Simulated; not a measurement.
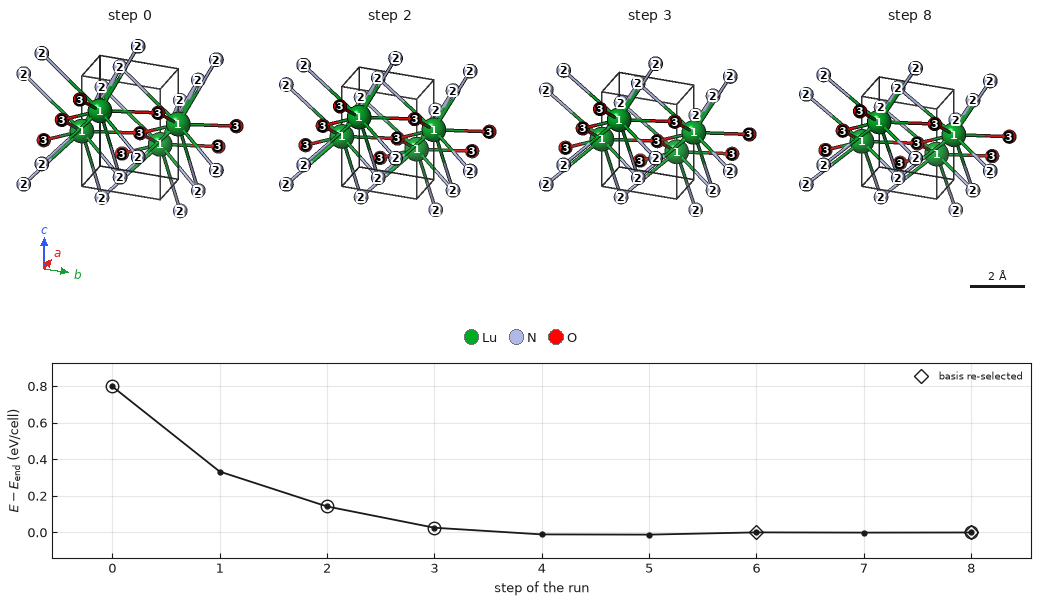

Frames of a relaxation of solid LuNO (a generated structure, set up in P-6m2) (coarse preliminary run), marked on the history of the run. The picture is a ball-and-stick view of the cell of the calculation, seen from a free direction.

The calculation used an electronic-structure code, DFT PBE, scalar-relativistic, plane waves, PAW. Set-up: plane-wave cutoff 420 eV; k-point mesh 6 × 6 × 4; occupations gaussian; smearing width 0.1 eV; no spin polarisation; cell and atoms relaxed; force threshold 0.04 eV/Å; at most 70 steps.

> Describe the path.

No atom moves by more than 0.005 Å relative to the cell. Cell: a = b 3.804 → 3.630 Å (−4.6 %), c 4.193 → 3.413 Å (−18.6 %). Volume −25.9 %. Among the contacts that change: Lu1–Lu1 4.193 → 3.413 Å, Lu1–N2 3.036 → 2.702 Å, Lu1–O3 2.196 → 2.096 Å. Among the angles between lasting bonds that change: Lu1–N2–Lu1 87.3° → 78.3°, Lu1–N2–Lu1 77.6° → 84.4°, Lu1–N2–Lu1 137.6° → 134.4°. The space group stays P-6m2 (No. 187). The energy falls by 0.799 eV per cell of the calculation in 6 accepted moves (8 points after the start). All forces vanish by symmetry, so only the cell relaxes. The pressure goes from −15.15 to 0.05 GPa. At 2 points the geometry stayed and the basis and grid were re-selected for the new cell (energy shift of 12.3 meV per cell of the calculation at most each time). The run took 36 s on 1 thread of AMD EPYC 7R43 64-Core Processor (Zen 3), on a shared host, peak memory 0.4 GiB. Energy changes below include the shifts from bases selected anew. From step 0 to 2: volume −17.8 %, energy −0.656 eV per cell of the calculation. From step 2 to 3: volume −5.3 %, energy −0.116 eV per cell of the calculation. From step 3 to 8: volume −4.8 %, energy −26.0 meV per cell of the calculation.

Limits of the set-up: the k-point mesh may be coarse for a cell with partly filled bands.
